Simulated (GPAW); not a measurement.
Property calculation of ZnF$_{2}$

System: ZnF$_{2}$.
Method: PBE/real-space grid, scalar-relativistic datasets (GPAW 26.7.0).

Some settings of this run were made unusual or wrong on purpose. The geometry comes from this level: GFN1-xTB.

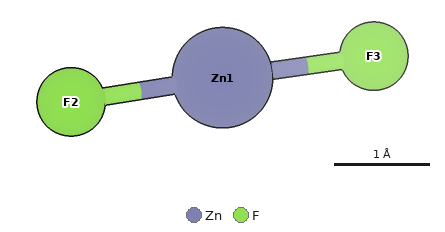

**Figure 1.** The structure (ball-and-stick view, seen at a tilt; atoms are numbered from 1 in the order of the input). Sticks mark near contacts.

**Input (calc.py)**
```python
import numpy as np
from ase import Atoms
from ase.units import Debye
from gpaw import GPAW

system = Atoms('ZnFF',
    positions=[[ -0.009230,  -0.005300,  -0.000580],
               [ -0.012290,  -0.018300,   1.657000],
               [  0.021520,   0.023590,  -1.656420]])
system.center(vacuum=4.5)

dft = GPAW(mode='fd',
           maxiter=88,
           convergence={'energy': 0.5, 'density': 0.5, 'eigenstates': 1.0},
           h=0.2,
           xc='PBE',
           txt='-')
system.calc = dft

energy = system.get_potential_energy()
print(f'Energy: {energy:.5f} eV')
forces = system.get_forces()
print('Forces (eV/Ang)')
for symbol, f in zip(system.symbols, forces):
    print(f'{symbol:2} {f[0]:9.4f} {f[1]:9.4f} {f[2]:9.4f}')
dipole = system.get_dipole_moment() / Debye
print(f'Dipole = {np.linalg.norm(dipole):.3f} D')
homo, lumo = dft.get_homo_lumo()
print(f'HOMO                    {homo:.3f} eV')
print(f'LUMO = {lumo:.3f} eV')
print(f'Gap: {lumo - homo:.3f} eV')
```

Hardware: 1 thread of Arm Neoverse N1, 24 GiB of memory available, shared host.

Launch command:
```bash
python3 -u calc.py | tee calc.out
```

**Log**
```
__  _  _
 | _ |_)|_||  |
 |__||  | ||/\| - 26.7.0

units:  Angstrom and eV
cores:  1
OpenMP: False

Versions:
  Python: 3.12.14
  ASE:    3.29.0
  Numpy:  2.5.5
  Scipy:  1.18.1
  Libxc:  7.0.0

        _gpaw.cpython-312-aarch64-linux-gnu.so

Input parameters:
  mode=FD(),
  convergence={'energy': 0.5, 'density': 0.5, 'eigenstates': 1.0},
  h=0.2,
  maxiter=88,
  xc=XC(name='PBE')

Diagonalizing LCAO Hamiltonian
Converting LCAO to fd mode
       .---------------------.
      /|                     |
     / |                     |
    /  |                     |
   /   |                     |
  /    |                     |
 *     |                     |
 |     |                     |
 |     |       F             |
 |     |                     |
 |     |                     |
 |     |       Zn            |
 |     |                     |
 |     |       F             |
 |     |                     |
 |     .---------------------.
 |    /                     /
 |   /                     /
 |  /                     /
 | /                     /
 |/                     /
 *---------------------*

Atoms  # Å, Bohr magnetons
|   | symbol |        x |        y |        z |    initial magnetic moments |
|---|--------|----------|----------|----------|-----------------------------|
| 0 |     Zn | 4.503060 | 4.513000 | 6.155840 | ( 0.0000,  0.0000,  0.0000) |
| 1 |      F | 4.500000 | 4.500000 | 7.813420 | ( 0.0000,  0.0000,  0.0000) |
| 2 |      F | 4.533810 | 4.541890 | 4.500000 | ( 0.0000,  0.0000,  0.0000) |

Unit cell  # Å
| periodic |        x |        y |         z |   lengths |    angles |
|----------|----------|----------|-----------|-----------|-----------|
|       no | 9.033810 | 0.000000 |  0.000000 |  9.033810 | 90.000000 |
|       no | 0.000000 | 9.041890 |  0.000000 |  9.041890 | 90.000000 |
|       no | 0.000000 | 0.000000 | 12.313420 | 12.313420 | 90.000000 |

Number of symmetries: 1
Symmetry operations  # r_c * U_cc + t_c -> r_c
|   | kind |            matrix            |
|---|------|------------------------------|
| 0 |  E   |  1, 0, 0,  0, 1, 0,  0, 0, 1 |

BZ-sampling:
  Number of BZ points: 1
  Number of IBZ points: 1

  Monkhorst-Pack size: [1, 1, 1]
  Monkhorst-Pack shift: [0, 0, 0]

K-points  # in reciprocal-cell coordinates
|   |                                coordinates |     weight |
|---|--------------------------------------------|------------|
| 0 | (  0.00000000,   0.00000000,   0.00000000) | 1.00000000 |

Uniform wave function grid shape: (np.int64(43), np.int64(43), np.int64(59))
Spin-components: 1 (collinear spins)
Bands:           17
Projectors:      16
Spin-degeneracy: 2
Datatype:        float64

  Storage: CPU
  Wave functions: 14_836_376 bytes (14_836_376 per core)

Parallelization:
  kpt:    1
  domain: 1
  band:   1

Density:
  Valence electrons: 26.0
  Components: 1
  Grid points: [44 44 60]
  Charge: 0.0  # |e|

Potential:
  Grid points: [44 44 60]

species:
  Zn:
    name:    Zinc
    Z:       30.0
    valence: 12
    core:    18
    charge:  0.0  # [|e|]
    file:    Zn.PBE.gz
    compensation charges:
      type: gauss
      rc: 0.37  # [Å]
      lmax: 2
    cutoffs:
      filter: 2.14  # [Å]
      core: 2.28  # [Å]
    projectors
    | kind |    occ | energy [eV] | rcut [Å] |
    |------|--------|-------------|----------|
    |   4s |  2.000 |      -5.977 |    1.286 |
    |   4p |  0.000 |      -1.117 |    1.270 |
    |   3d | 10.000 |     -10.142 |    1.180 |
    |    s |        |      21.234 |    1.286 |
    |    p |        |      26.095 |    1.270 |
    |    d |        |      17.070 |    1.180 |

    Using partial waves for Zn as LCAO basis

  F:
    name:    Fluorine
    Z:       9.0
    valence: 7
    core:    2
    charge:  0.0  # [|e|]
    file:    F.PBE.gz
    compensation charges:
      type: gauss
      rc: 0.20  # [Å]
      lmax: 2
    cutoffs:
      filter: 1.14  # [Å]
      core: 0.74  # [Å]
    projectors
    | kind |    occ | energy [eV] | rcut [Å] |
    |------|--------|-------------|----------|
    |   2s |  2.000 |     -29.898 |    0.635 |
    |   2p |  5.000 |     -11.110 |    0.635 |
    |    s |        |      -2.687 |    0.635 |
    |    p |        |      16.102 |    0.635 |
    |    d |        |       0.000 |    0.635 |

    Using partial waves for F as LCAO basis

Reference energy: -54289.488223  # eV

eigensolver:
  PPCG
  Converge bands: occupied
  niter=2

density mixing:
  MSR1-Mixer
  Pratt-step length: 0.05
  Maximum mixing coefficient: 0.75
  Old densities: 10
  SVD Regularization: 0.005
  Good broyden scale: 1.0
  Trust region scale: 1.0
  Backstep threshold: 4.0
  History deletion threshold: 6.0
  Fourier metric: weight=20.0, sigma=0.015

occupation numbers:
  # Zero width

FastPoissonSolver using
    Stencil: 6*3+1=19 point O(h^6) finite-difference Laplacian
    FFT axes: []
    FST axes: [np.int64(0), np.int64(1), np.int64(2)]

xc functional:
  name: PBE with 2 nearest neighbor stencil
interpolation: tri-quintic # 5. degree polynomial

Initialization done in: 1.300 s

convergence criteria:
- Maximum [total energy] change in last 3 cyles: 0.5 eV / valence electron
- Maximum integral of absolute [dens]ity change: 0.5 electrons / valence electron
- Maximum integral of absolute [eigenst]ate change: 1 eV^2 / valence electron
maximum number of iterations: 88

SCF iterations
|iter     |     time |      energy | eigst |  dens |
|---------|----------|-------------|-------|-------|
|iter:   1| 00:00:02 |  -12.857233 | +0.70 |       |
|iter:   2| 00:00:02 |  -12.189191 | -0.03c| -1.03c|
|iter:   3| 00:00:03 |  -10.353487c| +0.43 | -1.07c|
|iter:   4| 00:00:04 |  -10.276074c| -0.51c| -1.45c|

Converged in 4 steps
SCF loop duration: 3.237 s (0.809 s/step)
Energy contributions relative to reference atoms: (reference = -54289.488223)

Energy contributions:
  Kinetic:          26.845704
  Coulomb:         -26.443717
  Zero:              1.444704
  External:          0.000000
  Xc:              -12.122764
  Entropy:           0.000000
  Spinorbit:         0.000000
  ----------------------------
  Free energy:     -10.276074
  Extrapolated:    -10.276074

dipole moment: (-0.010438, -0.005956, -0.000879)  # |e|*Ang

Fermi level: -5.609
Eigenvalues  # (at kpt = [0.000, 0.000, 0.000])
| band index |      eig [eV] | occ [0-2] |
|------------|---------------|-----------|
|          0 |       -28.934 |     2.000 |
|        ... |               |           |
|          5 |       -12.306 |     2.000 |
|          6 |       -12.303 |     2.000 |
|          7 |       -10.482 |     2.000 |
|          8 |        -9.770 |     2.000 |
|          9 |        -9.764 |     2.000 |
|         10 |        -9.723 |     2.000 |
|         11 |        -8.715 |     2.000 |
|         12 |        -8.714 |     2.000 |
|         13 |        -2.504 |     0.000 |
|         14 |        -0.603 |     0.000 |
|         15 |        -0.602 |     0.000 |
|         16 |         0.899 |     0.000 |

Gap: 6.210 eV
Transition (v -> c):
  (s=0, k=0, n=12, [0.00, 0.00, 0.00]) -> (s=0, k=0, n=13, [0.00, 0.00, 0.00])
No difference between direct/indirect transitions
vacuum-level: 0.000  # V
Energy: -10.27607 eV

Forces  # eV/Ang
|        x |        y |        z |
|----------|----------|----------|
| -0.03667 | -0.02225 |  0.04863 |  # Zn   0
| -0.18781 | -0.23809 |  4.05562 |  # F    1
|  0.23759 |  0.26699 | -4.10519 |  # F    2

Force computation time: 0.076  # s
Forces (eV/Ang)
Zn   -0.0367   -0.0223    0.0486
F    -0.1878   -0.2381    4.0556
F     0.2376    0.2670   -4.1052
Dipole = 0.058 D
HOMO                    -8.714 eV
LUMO = -2.504 eV
Gap: 6.210 eV
```

**Outcome**

```csv
quantity,value
outcome,converged
energy relative to the program's reference atoms,−10.2761 eV
largest force,4.121 eV/Å
HOMO,−8.71 eV
LUMO,−2.50 eV
dipole moment,0.06 D
wall time,5.5 s
peak memory,0.34 GiB
```

**What went wrong**

Some settings of this run were drawn to be unusual or wrong (conv set to {"energy": 0.5, "density": 0.5, "eigenstates": 1.0}). It converged; results that depend on the unusual settings are not reference values.
